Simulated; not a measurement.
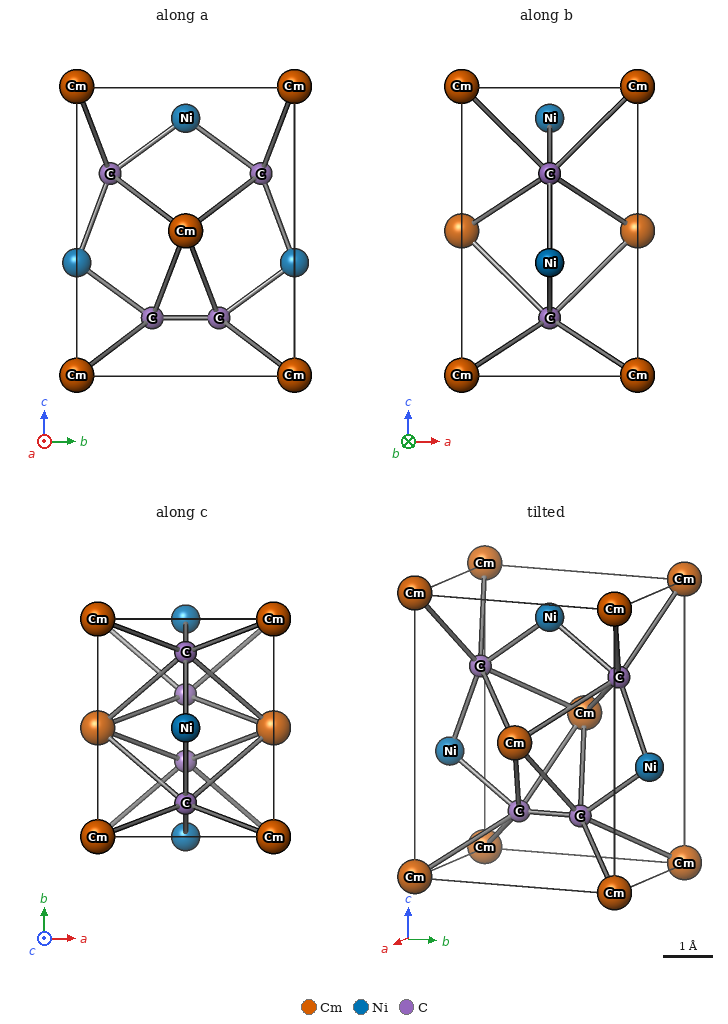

Drawn in the ball-and-stick manner and seen along the a axis, along the b axis, along the c axis and slightly off an axis. Thin lines show the conventional unit cell, with boundary atoms drawn in all their periodic places.

Lattice parameters: a = 3.6352 Å, b = 4.5009 Å, c = 5.9700 Å, α = 90.000°, β = 90.000°, γ = 90.000°.

**Set out the cell and atoms as a CIF with its space group and independent sites, with free fractional coordinates to two decimals.**

```cif
data_structure
_symmetry_space_group_name_H-M 'A m m 2'
_symmetry_Int_Tables_number 38
_cell_length_a 3.6352
_cell_length_b 4.5009
_cell_length_c 5.9700
_cell_angle_alpha 90.000
_cell_angle_beta 90.000
_cell_angle_gamma 90.000
_cell_volume 97.68
loop_
_atom_site_label
_atom_site_type_symbol
_atom_site_symmetry_multiplicity
_atom_site_Wyckoff_symbol
_atom_site_fract_x
_atom_site_fract_y
_atom_site_fract_z
_atom_site_occupancy
Cm1 Cm 2 a 0.00 0.50 0.50 1
Ni1 Ni 2 b 0.50 0.50 0.89 1
C1 C 4 e 0.50 0.35 0.20 1
```

Provenance: a structure type filled with these elements by a generator (whether the compound takes this form wasn't checked). The geometry comes from a coarse first relaxation with the program, DFT PBEsol, scalar-relativistic, plane waves, PAW.

Time and hardware: the PBEsol fixed-volume relaxation behind this (4 atoms in its input) took 51 s of wall time on 4 threads (processor not recorded). The program was a development build.
